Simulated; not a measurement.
```xyz
28
Lattice="13.4128 0.0000 0.0000 0.0000 5.1965 0.0000 -0.7048 0.0000 5.6997" Properties=species:S:1:pos:R:3 pbc="T T T"
Rh    2.2793    2.9755    4.6384
Rh    8.9858    0.3773    4.6384
Rh    3.3699    0.3773    3.9111
Rh   10.0763    2.9755    3.9111
Rh    3.7223    4.8192    1.0613
Rh   10.4287    2.2210    1.0613
Rh    2.6317    2.2210    1.7886
Rh    9.3382    4.8192    1.7886
Rh    0.6356    0.4947    5.2511
Rh    7.3420    3.0929    5.2511
Rh    5.0136    3.0929    3.2984
Rh   11.7200    0.4947    3.2984
Rh    5.3660    2.1035    0.4486
Rh   12.0724    4.7018    0.4486
Rh    0.9880    4.7018    2.4013
Rh    7.6944    2.1035    2.4013
Si    1.0151    1.6161    3.2887
Si    7.7215    4.2143    3.2887
Si    4.6341    4.2143    5.2608
Si   11.3405    1.6161    5.2608
Si    4.9865    0.9821    2.4110
Si   11.6929    3.5804    2.4110
Si    1.3675    3.5804    0.4389
Si    8.0739    0.9821    0.4389
Rh   -0.5286    2.9760    4.2748
Rh    6.1778    0.3778    4.2748
Rh   -0.1762    2.2204    1.4249
Rh    6.5302    4.8187    1.4249
```

Space group C2/c; built by placing these elements on a known structure type; not relaxed (largest force 1.3 eV/Å); computed without spin polarisation.

All numbers below come from an electronic-structure code, DFT, PAW plane waves, r2SCAN.

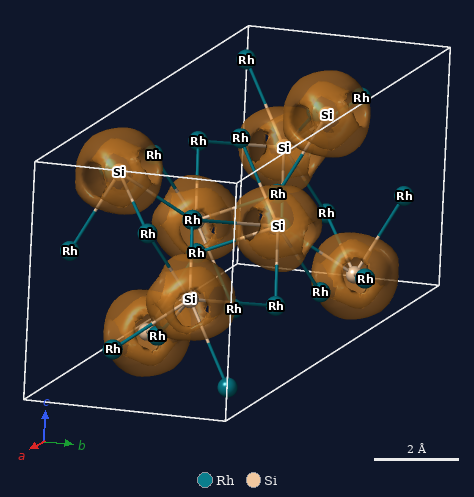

Si₂Rh₅. Isosurface of the ELF at 0.55 (orange), seen slightly off an axis. Core shells are left out. Sticks mark near contacts.

Core electrons are frozen (PAW), and the valence fields are smoothed inside the atomic spheres.

What do the ELF domains correspond to?

At this value the surface marks out eight regions wrapped around Si (the valence shell of each), counted in one cell of 28 atoms. Regions shared between cells count once.

Values along some short contacts:
Si–Rh (2.28 Å): the ELF peaks at about 0.65 in the valence shell of Si, 0.9 Å from its nucleus, and is about 0.45 at the midpoint.

Which way does charge flow, and how much by Bader's partition?

Electrons move from Si towards Rh. Bader charges: Rh −1.00 to −0.50 and Si +1.53 e.

Time and hardware: the run behind this (14 atoms in its input) needed 4.5 min (wall time) on one thread (processor not recorded). The program was a development build.
